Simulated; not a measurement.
**Run report: HfH4BrClO3, molecular dynamics (part 1 of 3)**

HfH4BrClO3, computed with RKS PBE0/def2-SVP.

It belongs to a series of runs on one base structure; here: dynamics from the highest image of the converged band. Figures and captions count atoms from 1; the log counts them from 0 in places.

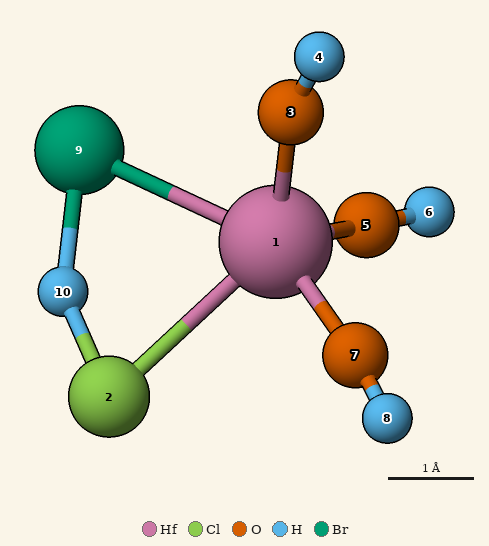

Figure 1. The structure as given in the input (ball-and-stick view, seen at a tilt; atoms are numbered from 1 in the order of the input). Sticks mark near contacts.

The input
```yaml
crystal:
  periodic: [false, false, false]
  atoms:
    - { symbol: Hf, position_ang: [0.132682, 0.172055, 0.139003] }
    - { symbol: Cl, position_ang: [-0.11905, 0.060798, 2.805731] }
    - { symbol: O, position_ang: [1.651615, -0.294688, -0.921741] }
    - { symbol: H, position_ang: [2.224799, -0.676071, -1.583547] }
    - { symbol: O, position_ang: [-1.044873, 1.31698, -0.833946] }
    - { symbol: H, position_ang: [-1.606006, 1.676138, -1.518474] }
    - { symbol: O, position_ang: [-0.822966, -1.486771, 0.194897] }
    - { symbol: H, position_ang: [-1.321952, -2.28709, 0.34154] }
    - { symbol: Br, position_ang: [1.542364, 2.301088, 1.336004] }
    - { symbol: H, position_ang: [0.722587, 1.265661, 2.493631] }
basis:
  gaussian: { orbitals: def2-SVP }
hamiltonian:
  xc: pbe0
md:
  timestep: 0.5
  n_steps: 200
  ensemble: nve
  temperature: 300.0
  initial_velocities: maxwell_boltzmann
  seed: 9863
```

Launch command:
```bash
dft run input.yaml --threads 4 --pin off --max-ram 5120MiB --backend cpu --events-out ev --progress --plain --runs-dir out
```

Log
```
Engine: dft, x86_64-unknown-linux-gnu
Functional definition: PBE0
  parameter a = 0.25
  parameter kappa = 0.804
  parameter beta = 0.06672455060314922
  exchange = (1 - a)*pbe_x(kappa = kappa, mu = beta*pi^2/3) + a*exact_x
  correlation = pbe_c(beta = beta)
1481 factors; integrals over basis functions are off by at most 2.5e-4 eV
mean field evaluation 1: about -90039.4799 eV, gradient 8.8e1 eV
mean field evaluation 2: about -89987.1169 eV, gradient 1.9e2 eV
mean field evaluation 4: about -90053.0402 eV, gradient 6.4e0 eV
mean field evaluation 8: about -90053.1955 eV, gradient 3.7e-1 eV
mean field evaluation 16: about -90053.1957 eV, gradient 2.0e-4 eV
mean field -90053.19572216 eV, -3309.3939025411 hartree, gradient 2.2e-5 eV, S^2 0.000000; 0 other end points of the search recorded, 0 dependent functions left out
the calculation of the forces begins
reference -90053.19578199 eV, -3309.3939047395 hartree; 46, 46 occupied and 98, 98 virtual orbitals, 1481 factors
md step     0: t =     0.00 fs  T =   300.0 K  F+E_penalty+E_count = -90053.19572216 eV  E_kin = 0.310224 eV  conserved = -90052.88549817 eV  (29 SCF iters)
these checks for a lower state are left out or cut short: starts, cluster_reference, orbital_swaps, neighbouring_geometries, increment
1481 factors; integrals over basis functions are off by at most 2.4e-4 eV
mean field -90053.17513526 eV, -3309.3931459862 hartree, gradient 1.2e-5 eV, S^2 0.000000; 0 other end points of the search recorded, 0 dependent functions left out
the calculation of the forces begins
reference -90053.17519514 eV, -3309.3931481870 hartree; 46, 46 occupied and 98, 98 virtual orbitals, 1481 factors
md step     1: t =     0.50 fs  T =   280.5 K  F+E_penalty+E_count = -90053.17513526 eV  E_kin = 0.290101 eV  conserved = -90052.88503412 eV  (32 SCF iters)
[... from here on the SCF iterations and repeated set-up lines of each step are left out, up to the last step ...]
md step     2: t =     1.00 fs  T =   232.5 K  F+E_penalty+E_count = -90053.12351175 eV  E_kin = 0.240452 eV  conserved = -90052.88305976 eV  (32 SCF iters)
md step     3: t =     1.50 fs  T =   184.9 K  F+E_penalty+E_count = -90053.07193184 eV  E_kin = 0.191151 eV  conserved = -90052.88078084 eV  (32 SCF iters)
md step     4: t =     2.00 fs  T =   169.1 K  F+E_penalty+E_count = -90053.05490170 eV  E_kin = 0.174848 eV  conserved = -90052.88005349 eV  (32 SCF iters)
md step     5: t =     2.50 fs  T =   195.1 K  F+E_penalty+E_count = -90053.08328895 eV  E_kin = 0.201767 eV  conserved = -90052.88152215 eV  (32 SCF iters)
md step     6: t =     3.00 fs  T =   243.0 K  F+E_penalty+E_count = -90053.13511549 eV  E_kin = 0.251233 eV  conserved = -90052.88388266 eV  (33 SCF iters)
md step     7: t =     3.50 fs  T =   279.4 K  F+E_penalty+E_count = -90053.17422589 eV  E_kin = 0.288871 eV  conserved = -90052.88535524 eV  (33 SCF iters)
md step     8: t =     4.00 fs  T =   281.9 K  F+E_penalty+E_count = -90053.17671921 eV  E_kin = 0.291476 eV  conserved = -90052.88524312 eV  (33 SCF iters)
md step     9: t =     4.50 fs  T =   250.0 K  F+E_penalty+E_count = -90053.14253282 eV  E_kin = 0.258546 eV  conserved = -90052.88398696 eV  (33 SCF iters)
md step    10: t =     5.00 fs  T =   200.6 K  F+E_penalty+E_count = -90053.08986617 eV  E_kin = 0.207451 eV  conserved = -90052.88241470 eV  (33 SCF iters)
md step    11: t =     5.50 fs  T =   156.2 K  F+E_penalty+E_count = -90053.04273726 eV  E_kin = 0.161540 eV  conserved = -90052.88119750 eV  (33 SCF iters)
md step    12: t =     6.00 fs  T =   134.9 K  F+E_penalty+E_count = -90053.02019226 eV  E_kin = 0.139484 eV  conserved = -90052.88070814 eV  (32 SCF iters)
md step    13: t =     6.50 fs  T =   144.0 K  F+E_penalty+E_count = -90053.02997327 eV  E_kin = 0.148905 eV  conserved = -90052.88106848 eV  (33 SCF iters)
md step    14: t =     7.00 fs  T =   178.1 K  F+E_penalty+E_count = -90053.06637398 eV  E_kin = 0.184184 eV  conserved = -90052.88218971 eV  (33 SCF iters)
md step    15: t =     7.50 fs  T =   220.6 K  F+E_penalty+E_count = -90053.11180951 eV  E_kin = 0.228069 eV  conserved = -90052.88374070 eV  (33 SCF iters)
md step    16: t =     8.00 fs  T =   248.9 K  F+E_penalty+E_count = -90053.14248016 eV  E_kin = 0.257388 eV  conserved = -90052.88509192 eV  (33 SCF iters)
md step    17: t =     8.50 fs  T =   244.8 K  F+E_penalty+E_count = -90053.13857852 eV  E_kin = 0.253164 eV  conserved = -90052.88541458 eV  (30 SCF iters)
md step    18: t =     9.00 fs  T =   205.7 K  F+E_penalty+E_count = -90053.09689228 eV  E_kin = 0.212730 eV  conserved = -90052.88416200 eV  (32 SCF iters)
md step    19: t =     9.50 fs  T =   151.1 K  F+E_penalty+E_count = -90053.03810066 eV  E_kin = 0.156265 eV  conserved = -90052.88183552 eV  (33 SCF iters)
md step    20: t =    10.00 fs  T =   114.0 K  F+E_penalty+E_count = -90052.99804675 eV  E_kin = 0.117931 eV  conserved = -90052.88011549 eV  (33 SCF iters)
md step    21: t =    10.50 fs  T =   118.1 K  F+E_penalty+E_count = -90053.00256737 eV  E_kin = 0.122079 eV  conserved = -90052.88048788 eV  (33 SCF iters)
md step    22: t =    11.00 fs  T =   158.1 K  F+E_penalty+E_count = -90053.04610802 eV  E_kin = 0.163495 eV  conserved = -90052.88261324 eV  (33 SCF iters)
md step    23: t =    11.50 fs  T =   204.9 K  F+E_penalty+E_count = -90053.09655425 eV  E_kin = 0.211834 eV  conserved = -90052.88472063 eV  (33 SCF iters)
md step    24: t =    12.00 fs  T =   227.7 K  F+E_penalty+E_count = -90053.12093656 eV  E_kin = 0.235495 eV  conserved = -90052.88544141 eV  (33 SCF iters)
md step    25: t =    12.50 fs  T =   214.4 K  F+E_penalty+E_count = -90053.10644444 eV  E_kin = 0.221751 eV  conserved = -90052.88469333 eV  (33 SCF iters)
md step    26: t =    13.00 fs  T =   173.8 K  F+E_penalty+E_count = -90053.06295934 eV  E_kin = 0.179763 eV  conserved = -90052.88319655 eV  (32 SCF iters)
md step    27: t =    13.50 fs  T =   126.8 K  F+E_penalty+E_count = -90053.01281522 eV  E_kin = 0.131073 eV  conserved = -90052.88174227 eV  (33 SCF iters)
md step    28: t =    14.00 fs  T =    94.4 K  F+E_penalty+E_count = -90052.97849394 eV  E_kin = 0.097639 eV  conserved = -90052.88085464 eV  (34 SCF iters)
md step    29: t =    14.50 fs  T =    90.1 K  F+E_penalty+E_count = -90052.97396576 eV  E_kin = 0.093194 eV  conserved = -90052.88077160 eV  (34 SCF iters)
md step    30: t =    15.00 fs  T =   115.1 K  F+E_penalty+E_count = -90053.00055163 eV  E_kin = 0.119043 eV  conserved = -90052.88150836 eV  (33 SCF iters)
md step    31: t =    15.50 fs  T =   158.4 K  F+E_penalty+E_count = -90053.04663470 eV  E_kin = 0.163765 eV  conserved = -90052.88286938 eV  (32 SCF iters)
md step    32: t =    16.00 fs  T =   199.9 K  F+E_penalty+E_count = -90053.09106111 eV  E_kin = 0.206664 eV  conserved = -90052.88439753 eV  (32 SCF iters)
md step    33: t =    16.50 fs  T =   218.0 K  F+E_penalty+E_count = -90053.11076991 eV  E_kin = 0.225405 eV  conserved = -90052.88536521 eV  (33 SCF iters)
md step    34: t =    17.00 fs  T =   200.4 K  F+E_penalty+E_count = -90053.09228307 eV  E_kin = 0.207268 eV  conserved = -90052.88501503 eV  (34 SCF iters)
md step    35: t =    17.50 fs  T =   154.3 K  F+E_penalty+E_count = -90053.04279185 eV  E_kin = 0.159604 eV  conserved = -90052.88318802 eV  (32 SCF iters)
md step    36: t =    18.00 fs  T =   106.8 K  F+E_penalty+E_count = -90052.99135231 eV  E_kin = 0.110419 eV  conserved = -90052.88093291 eV  (30 SCF iters)
md step    37: t =    18.50 fs  T =    89.2 K  F+E_penalty+E_count = -90052.97231900 eV  E_kin = 0.092285 eV  conserved = -90052.88003386 eV  (32 SCF iters)
md step    38: t =    19.00 fs  T =   114.0 K  F+E_penalty+E_count = -90052.99914736 eV  E_kin = 0.117849 eV  conserved = -90052.88129840 eV  (33 SCF iters)
md step    39: t =    19.50 fs  T =   163.7 K  F+E_penalty+E_count = -90053.05286104 eV  E_kin = 0.169238 eV  conserved = -90052.88362307 eV  (33 SCF iters)
md step    40: t =    20.00 fs  T =   205.7 K  F+E_penalty+E_count = -90053.09788371 eV  E_kin = 0.212661 eV  conserved = -90052.88522242 eV  (33 SCF iters)
md step    41: t =    20.50 fs  T =   215.8 K  F+E_penalty+E_count = -90053.10841162 eV  E_kin = 0.223145 eV  conserved = -90052.88526694 eV  (34 SCF iters)
md step    42: t =    21.00 fs  T =   191.2 K  F+E_penalty+E_count = -90053.08186502 eV  E_kin = 0.197756 eV  conserved = -90052.88410866 eV  (34 SCF iters)
md step    43: t =    21.50 fs  T =   147.2 K  F+E_penalty+E_count = -90053.03473199 eV  E_kin = 0.152169 eV  conserved = -90052.88256337 eV  (34 SCF iters)
md step    44: t =    22.00 fs  T =   105.5 K  F+E_penalty+E_count = -90052.99044542 eV  E_kin = 0.109127 eV  conserved = -90052.88131879 eV  (33 SCF iters)
md step    45: t =    22.50 fs  T =    84.7 K  F+E_penalty+E_count = -90052.96839215 eV  E_kin = 0.087629 eV  conserved = -90052.88076345 eV  (34 SCF iters)
md step    46: t =    23.00 fs  T =    93.1 K  F+E_penalty+E_count = -90052.97734362 eV  E_kin = 0.096316 eV  conserved = -90052.88102768 eV  (32 SCF iters)
md step    47: t =    23.50 fs  T =   126.8 K  F+E_penalty+E_count = -90053.01313380 eV  E_kin = 0.131097 eV  conserved = -90052.88203723 eV  (34 SCF iters)
md step    48: t =    24.00 fs  T =   170.6 K  F+E_penalty+E_count = -90053.05993348 eV  E_kin = 0.176434 eV  conserved = -90052.88349990 eV  (33 SCF iters)
md step    49: t =    24.50 fs  T =   203.5 K  F+E_penalty+E_count = -90053.09524605 eV  E_kin = 0.210386 eV  conserved = -90052.88486045 eV  (33 SCF iters)
md step    50: t =    25.00 fs  T =   206.6 K  F+E_penalty+E_count = -90053.09898532 eV  E_kin = 0.213622 eV  conserved = -90052.88536358 eV  (33 SCF iters)
md step    51: t =    25.50 fs  T =   174.7 K  F+E_penalty+E_count = -90053.06510339 eV  E_kin = 0.180676 eV  conserved = -90052.88442696 eV  (33 SCF iters)
md step    52: t =    26.00 fs  T =   123.2 K  F+E_penalty+E_count = -90053.00966941 eV  E_kin = 0.127360 eV  conserved = -90052.88230893 eV  (32 SCF iters)
md step    53: t =    26.50 fs  T =    82.5 K  F+E_penalty+E_count = -90052.96577647 eV  E_kin = 0.085361 eV  conserved = -90052.88041517 eV  (33 SCF iters)
md step    54: t =    27.00 fs  T =    79.1 K  F+E_penalty+E_count = -90052.96209404 eV  E_kin = 0.081769 eV  conserved = -90052.88032505 eV  (31 SCF iters)
md step    55: t =    27.50 fs  T =   113.9 K  F+E_penalty+E_count = -90052.99993857 eV  E_kin = 0.117793 eV  conserved = -90052.88214540 eV  (30 SCF iters)
md step    56: t =    28.00 fs  T =   161.9 K  F+E_penalty+E_count = -90053.05181209 eV  E_kin = 0.167464 eV  conserved = -90052.88434854 eV  (32 SCF iters)
md step    57: t =    28.50 fs  T =   191.6 K  F+E_penalty+E_count = -90053.08350695 eV  E_kin = 0.198116 eV  conserved = -90052.88539046 eV  (32 SCF iters)
md step    58: t =    29.00 fs  T =   186.1 K  F+E_penalty+E_count = -90053.07738064 eV  E_kin = 0.192463 eV  conserved = -90052.88491796 eV  (32 SCF iters)
md step    59: t =    29.50 fs  T =   150.2 K  F+E_penalty+E_count = -90053.03887693 eV  E_kin = 0.155342 eV  conserved = -90052.88353512 eV  (33 SCF iters)
md step    60: t =    30.00 fs  T =   102.7 K  F+E_penalty+E_count = -90052.98826852 eV  E_kin = 0.106218 eV  conserved = -90052.88205029 eV  (32 SCF iters)
md step    61: t =    30.50 fs  T =    65.0 K  F+E_penalty+E_count = -90052.94830555 eV  E_kin = 0.067266 eV  conserved = -90052.88103968 eV  (32 SCF iters)
md step    62: t =    31.00 fs  T =    52.2 K  F+E_penalty+E_count = -90052.93481186 eV  E_kin = 0.054029 eV  conserved = -90052.88078288 eV  (32 SCF iters)
md step    63: t =    31.50 fs  T =    68.2 K  F+E_penalty+E_count = -90052.95185834 eV  E_kin = 0.070532 eV  conserved = -90052.88132652 eV  (33 SCF iters)
md step    64: t =    32.00 fs  T =   104.8 K  F+E_penalty+E_count = -90052.99088490 eV  E_kin = 0.108365 eV  conserved = -90052.88251951 eV  (33 SCF iters)
md step    65: t =    32.50 fs  T =   144.4 K  F+E_penalty+E_count = -90053.03330739 eV  E_kin = 0.149324 eV  conserved = -90052.88398320 eV  (33 SCF iters)
md step    66: t =    33.00 fs  T =   166.1 K  F+E_penalty+E_count = -90053.05688292 eV  E_kin = 0.171791 eV  conserved = -90052.88509163 eV  (32 SCF iters)
md step    67: t =    33.50 fs  T =   155.3 K  F+E_penalty+E_count = -90053.04573577 eV  E_kin = 0.160613 eV  conserved = -90052.88512299 eV  (32 SCF iters)
md step    68: t =    34.00 fs  T =   113.6 K  F+E_penalty+E_count = -90053.00120118 eV  E_kin = 0.117471 eV  conserved = -90052.88373015 eV  (32 SCF iters)
md step    69: t =    34.50 fs  T =    62.4 K  F+E_penalty+E_count = -90052.94610875 eV  E_kin = 0.064555 eV  conserved = -90052.88155352 eV  (32 SCF iters)
md step    70: t =    35.00 fs  T =    32.8 K  F+E_penalty+E_count = -90052.91410192 eV  E_kin = 0.033934 eV  conserved = -90052.88016792 eV  (32 SCF iters)
md step    71: t =    35.50 fs  T =    43.8 K  F+E_penalty+E_count = -90052.92605324 eV  E_kin = 0.045271 eV  conserved = -90052.88078269 eV  (25 SCF iters)
md step    72: t =    36.00 fs  T =    86.8 K  F+E_penalty+E_count = -90052.97267506 eV  E_kin = 0.089776 eV  conserved = -90052.88289915 eV  (32 SCF iters)
md step    73: t =    36.50 fs  T =   132.4 K  F+E_penalty+E_count = -90053.02177219 eV  E_kin = 0.136956 eV  conserved = -90052.88481643 eV  (33 SCF iters)
md step    74: t =    37.00 fs  T =   152.6 K  F+E_penalty+E_count = -90053.04308349 eV  E_kin = 0.157754 eV  conserved = -90052.88532919 eV  (30 SCF iters)
md step    75: t =    37.50 fs  T =   137.8 K  F+E_penalty+E_count = -90053.02691330 eV  E_kin = 0.142445 eV  conserved = -90052.88446781 eV  (32 SCF iters)
md step    76: t =    38.00 fs  T =    98.6 K  F+E_penalty+E_count = -90052.98489845 eV  E_kin = 0.101922 eV  conserved = -90052.88297643 eV  (32 SCF iters)
md step    77: t =    38.50 fs  T =    55.8 K  F+E_penalty+E_count = -90052.93930826 eV  E_kin = 0.057695 eV  conserved = -90052.88161328 eV  (33 SCF iters)
md step    78: t =    39.00 fs  T =    29.3 K  F+E_penalty+E_count = -90052.91119928 eV  E_kin = 0.030348 eV  conserved = -90052.88085157 eV  (33 SCF iters)
md step    79: t =    39.50 fs  T =    30.6 K  F+E_penalty+E_count = -90052.91254839 eV  E_kin = 0.031667 eV  conserved = -90052.88088188 eV  (33 SCF iters)
md step    80: t =    40.00 fs  T =    59.2 K  F+E_penalty+E_count = -90052.94289972 eV  E_kin = 0.061222 eV  conserved = -90052.88167773 eV  (33 SCF iters)
md step    81: t =    40.50 fs  T =   103.2 K  F+E_penalty+E_count = -90052.98976615 eV  E_kin = 0.106757 eV  conserved = -90052.88300944 eV  (32 SCF iters)
md step    82: t =    41.00 fs  T =   143.3 K  F+E_penalty+E_count = -90053.03255323 eV  E_kin = 0.148142 eV  conserved = -90052.88441139 eV  (33 SCF iters)
md step    83: t =    41.50 fs  T =   159.6 K  F+E_penalty+E_count = -90053.05025722 eV  E_kin = 0.165052 eV  conserved = -90052.88520550 eV  (32 SCF iters)
md step    84: t =    42.00 fs  T =   142.5 K  F+E_penalty+E_count = -90053.03210621 eV  E_kin = 0.147353 eV  conserved = -90052.88475277 eV  (32 SCF iters)
md step    85: t =    42.50 fs  T =   100.4 K  F+E_penalty+E_count = -90052.98684713 eV  E_kin = 0.103848 eV  conserved = -90052.88299926 eV  (32 SCF iters)
md step    86: t =    43.00 fs  T =    59.5 K  F+E_penalty+E_count = -90052.94246973 eV  E_kin = 0.061522 eV  conserved = -90052.88094740 eV  (33 SCF iters)
md step    87: t =    43.50 fs  T =    48.5 K  F+E_penalty+E_count = -90052.93036838 eV  E_kin = 0.050168 eV  conserved = -90052.88020003 eV  (33 SCF iters)
md step    88: t =    44.00 fs  T =    77.6 K  F+E_penalty+E_count = -90052.96170476 eV  E_kin = 0.080240 eV  conserved = -90052.88146518 eV  (33 SCF iters)
md step    89: t =    44.50 fs  T =   129.3 K  F+E_penalty+E_count = -90053.01736819 eV  E_kin = 0.133669 eV  conserved = -90052.88369953 eV  (32 SCF iters)
md step    90: t =    45.00 fs  T =   172.0 K  F+E_penalty+E_count = -90053.06309643 eV  E_kin = 0.177895 eV  conserved = -90052.88520152 eV  (31 SCF iters)
md step    91: t =    45.50 fs  T =   183.2 K  F+E_penalty+E_count = -90053.07461876 eV  E_kin = 0.189442 eV  conserved = -90052.88517713 eV  (33 SCF iters)
md step    92: t =    46.00 fs  T =   161.0 K  F+E_penalty+E_count = -90053.05047231 eV  E_kin = 0.166480 eV  conserved = -90052.88399245 eV  (32 SCF iters)
md step    93: t =    46.50 fs  T =   121.0 K  F+E_penalty+E_count = -90053.00758641 eV  E_kin = 0.125119 eV  conserved = -90052.88246712 eV  (30 SCF iters)
md step    94: t =    47.00 fs  T =    84.9 K  F+E_penalty+E_count = -90052.96908433 eV  E_kin = 0.087803 eV  conserved = -90052.88128139 eV  (32 SCF iters)
md step    95: t =    47.50 fs  T =    70.2 K  F+E_penalty+E_count = -90052.95341840 eV  E_kin = 0.072613 eV  conserved = -90052.88080517 eV  (33 SCF iters)
md step    96: t =    48.00 fs  T =    84.1 K  F+E_penalty+E_count = -90052.96811248 eV  E_kin = 0.086971 eV  conserved = -90052.88114188 eV  (32 SCF iters)
md step    97: t =    48.50 fs  T =   121.6 K  F+E_penalty+E_count = -90053.00788243 eV  E_kin = 0.125698 eV  conserved = -90052.88218485 eV  (32 SCF iters)
md step    98: t =    49.00 fs  T =   167.1 K  F+E_penalty+E_count = -90053.05643359 eV  E_kin = 0.172823 eV  conserved = -90052.88361027 eV  (33 SCF iters)
md step    99: t =    49.50 fs  T =   200.2 K  F+E_penalty+E_count = -90053.09192717 eV  E_kin = 0.207073 eV  conserved = -90052.88485408 eV  (32 SCF iters)
md step   100: t =    50.00 fs  T =   204.0 K  F+E_penalty+E_count = -90053.09611933 eV  E_kin = 0.210909 eV  conserved = -90052.88520991 eV  (33 SCF iters)
md step   101: t =    50.50 fs  T =   175.0 K  F+E_penalty+E_count = -90053.06517787 eV  E_kin = 0.180975 eV  conserved = -90052.88420321 eV  (33 SCF iters)
md step   102: t =    51.00 fs  T =   129.6 K  F+E_penalty+E_count = -90053.01616720 eV  E_kin = 0.133996 eV  conserved = -90052.88217109 eV  (32 SCF iters)
md step   103: t =    51.50 fs  T =    97.1 K  F+E_penalty+E_count = -90052.98085062 eV  E_kin = 0.100383 eV  conserved = -90052.88046793 eV  (33 SCF iters)
md step   104: t =    52.00 fs  T =   101.0 K  F+E_penalty+E_count = -90052.98501125 eV  E_kin = 0.104479 eV  conserved = -90052.88053207 eV  (32 SCF iters)
md step   105: t =    52.50 fs  T =   140.4 K  F+E_penalty+E_count = -90053.02757927 eV  E_kin = 0.145197 eV  conserved = -90052.88238229 eV  (32 SCF iters)
md step   106: t =    53.00 fs  T =   189.6 K  F+E_penalty+E_count = -90053.08054190 eV  E_kin = 0.196040 eV  conserved = -90052.88450153 eV  (31 SCF iters)
```

The PBE0/def2-SVP dynamics run behind this (10 atoms in its input) took 7.8 min (wall time) on 4 threads of Intel Xeon 6975P-C (Granite Rapids), with a peak memory of 0.49 GiB. The host was shared with other jobs. The program was a development build.
